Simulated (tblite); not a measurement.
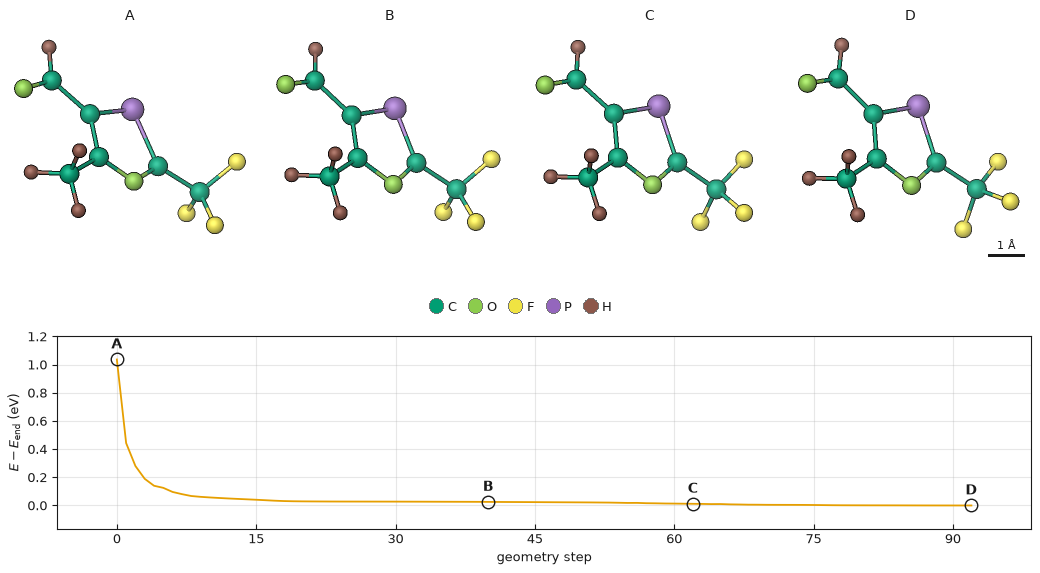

Frames of a relaxation of C6H4F3O2P, marked on the history of the run. The picture is a ball-and-stick view, seen from a free direction.

The calculation used tblite, GFN2-xTB geometry optimisation, gas phase. 

> What happens along the run?

An F atom moves most after the best rigid fit: 0.83 Å. By element the largest moves are F 0.83 Å, H 0.36 Å, P 0.21 Å, O 0.20 Å, C 0.19 Å. Near-neighbour distances that change, for instance: C–P 1.799 → 1.711 Å, C–O 1.272 → 1.354 Å, C–O 1.259 → 1.205 Å, C–F 1.388 → 1.343 Å. Among the angles between lasting bonds that change: O–C–P 105.4° → 116.5°, C–O–C 120.8° → 111.5°, O–C–C 124.6° → 117.0°. Among other motions, torsion angles change about C–C by about 40°. Over 92 geometry steps the energy falls by 1.037 eV. The run took 2.4 s on 1 thread of Intel(R) Xeon(R) Processor @ 2.50GHz, on a shared host. From step 0 to 40: an H atom moves most (0.25 Å), energy −1.011 eV. From step 40 to 62: F atoms move most (0.40 Å), energy −0.013 eV. From step 62 to 92: an F atom moves most (0.36 Å), energy −0.012 eV.
